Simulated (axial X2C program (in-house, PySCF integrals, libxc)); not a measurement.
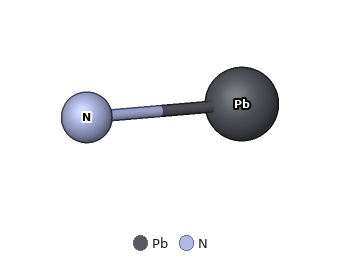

**Figure 1.** The molecule at the reference distance of 1.952 Å.

# Relativistic diatomic calculation for PbN⁻

PbN⁻. The reference is closed-shell PbN⁻; the roots are vertical excitation energies. The distance is the PBE0 minimum at charge −1. Computed at this level: EOM-EE-CCSD, two-component X2C with atomic mean-field Coulomb and Gaunt terms, Pb dyall-acv3z, N dyall-av3z (cores contracted) (axial X2C program (in-house, PySCF integrals, libxc)).

## Key numbers

- outcome: converged
- HF energy of the reference PbN⁻: −20940.53206 hartree
- MP2 energy of the reference PbN⁻: −20940.83014 hartree
- CCSD energy of the reference PbN⁻ (with the MP2 share of the virtual spinors left out of the coupled-cluster step): −20940.85908 hartree
- CCSD(T) energy of the reference PbN⁻: −20940.87897 hartree
- T1 diagnostic (spinor form; for a closed shell √2 times the usual value): 0.150
- hardware: 1 thread of Arm Neoverse V1, 24 GiB of memory available, shared host
- wall time: 38 s
- peak memory: 0.67 GiB

## Remarks

Caveats: some roots did not converge.

## The input
```
{"zs": [82, 7], "q": -1, "bas": ["dyall-acv3z", "dyall-av3z"], "r0": 1.95, "eom": "ee", "thr": -1.0, "nmax": 88}
```

The line is the task of a batch: nuclear charges, charge, bases, a first guess of the distance and further settings. This report covers the levels named above. The log is that of the reference distance 1.952 Å.

The run was one of a batch that the task file lists, launched with:
```bash
python <driver script> task.json out
```

## Output
```
two-component X2C + atomic mean field  HF
basis functions 235  fitting functions 1218  grid points 5077
iter        total energy     max residual
   1     -20940.448028057     3.48e+00
   2     -20940.519836635     1.56e-02
   3     -20940.522710423     1.17e-01
   4     -20940.525301833     9.60e-02
   5     -20940.528178783     1.01e-02
   6     -20940.530529409     7.80e-02
   7     -20940.531675230     4.89e-02
   8     -20940.531847287     1.28e-03
   9     -20940.531933252     1.53e-02
  10     -20940.531988203     1.34e-02
  11     -20940.532037959     4.56e-03
  12     -20940.532053558     8.44e-04
  13     -20940.532056326     1.14e-03
  14     -20940.532056629     3.32e-04
  15     -20940.532056680     1.58e-05
  16     -20940.532056690     7.79e-05
  17     -20940.532056692     2.26e-05
  18     -20940.532056692     5.83e-07
converged
one-electron -28963.07325592  Coulomb 8282.97860601  exact exchange -395.84978568  xc functional 0.00000000  nuclear repulsion 155.60846264  atomic mean-field constant -20.19608374
correlated 10  virtual 294  natural virtual 88  E(MP2) -0.298086497  MP2 remainder -0.040633204
iter   CCSD correlation   residual
   1     -0.246941178   2.71e-01
   2     -0.265145047   1.70e-01
   3     -0.278084768   8.72e-02
   4     -0.282041910   5.17e-02
   5     -0.285288572   3.11e-02
   6     -0.285985389   1.42e-02
   7     -0.286181198   7.93e-03
   8     -0.286343750   3.77e-03
   9     -0.286398702   1.66e-03
  10     -0.286373033   7.68e-04
  11     -0.286396576   3.78e-04
  12     -0.286390252   1.94e-04
  13     -0.286391321   9.38e-05
  14     -0.286391103   5.88e-05
  15     -0.286390096   3.14e-05
  16     -0.286389334   1.67e-05
  17     -0.286388923   9.77e-06
  18     -0.286388611   5.89e-06
  19     -0.286388356   3.68e-06
  20     -0.286388355   2.30e-06
(T) -0.01988807192860395  T1 0.1500  D1 0.2334  max T2 0.076
EOM-EE-CCSD roots
2*Omega      energy/Eh   energy/eV  one-particle weight
    0       0.05988260      1.6295      0.936
    0       0.07875286      2.1430      0.926
    0       0.08506679      2.3148      0.902
    0       0.09778496      2.6609      0.855
    0       0.10207594      2.7776      0.885
    2       0.05173382      1.4077      0.951
    2       0.07577504      2.0619      0.938
    2       0.09081402      2.4712      0.901
    2       0.10048500      2.7343      0.925
    4       0.08053728      2.1915      0.924
    4       0.09219133      2.5087      0.890
    4       0.11019571      2.9986      0.842  not converged
    6       0.09164389      2.4938      0.856
```

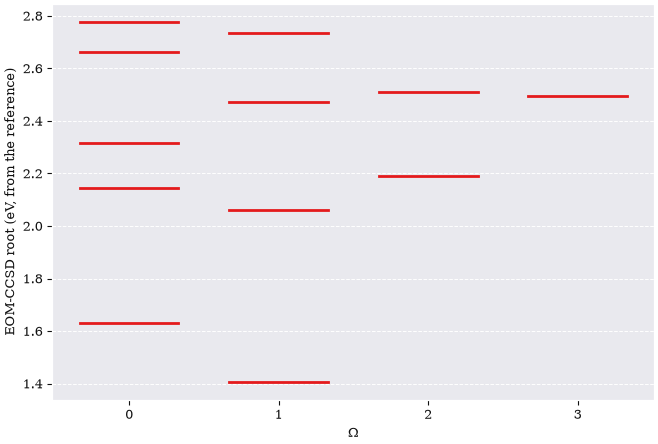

**Figure 2.** EOM-CCSD roots by Ω at 1.95 Å. The lowest has Ω = 1 and lies at 1.408 eV, with one-particle weight 0.95.
